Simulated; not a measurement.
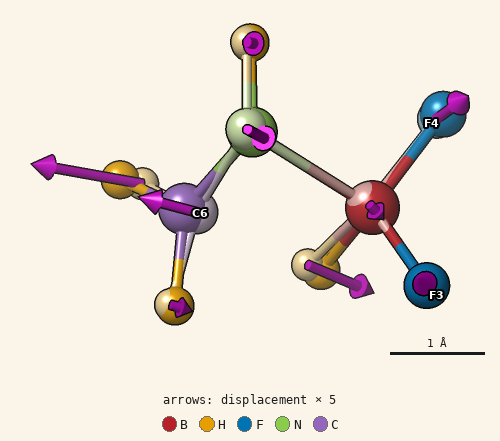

A saddle-point search of CH4BF2N (coarse preliminary run). The starting structure is drawn faded, the final one solid; purple arrows show the displacements, 5 times their true length. The two geometries are superimposed by the best rigid fit.

A ball-and-stick model, seen from a free direction.

The reaction that was planned forms B1–N5, H2–C6 and breaks B1–H2 (atoms numbered from 1 in input order).

Computed with an electronic-structure code, RKS PBE0-D4/def2-SVP.

**What happened in the run?**

The largest move after the best rigid fit is that of an H atom, 0.27 Å. Largest moves by element: H 0.27 Å, F 0.15 Å, N 0.14 Å, C 0.14 Å, B 0.06 Å. Some distances before and after: C–H 1.538 → 1.863 Å, B–N 1.729 → 1.672 Å, C–N 1.355 → 1.307 Å, B–H 1.268 → 1.292 Å. Among the angles between lasting bonds that change: B–N–C 72.9° → 84.0°, F–B–N 108.9° → 103.9°, B–N–H 103.8° → 108.8°. The search converged after 20 steps with a largest force component of 0.00068 eV/Å and a curvature of −6.51 eV/Å² along the mode that it followed. The run took about 2.8 core-minutes on a shared host.
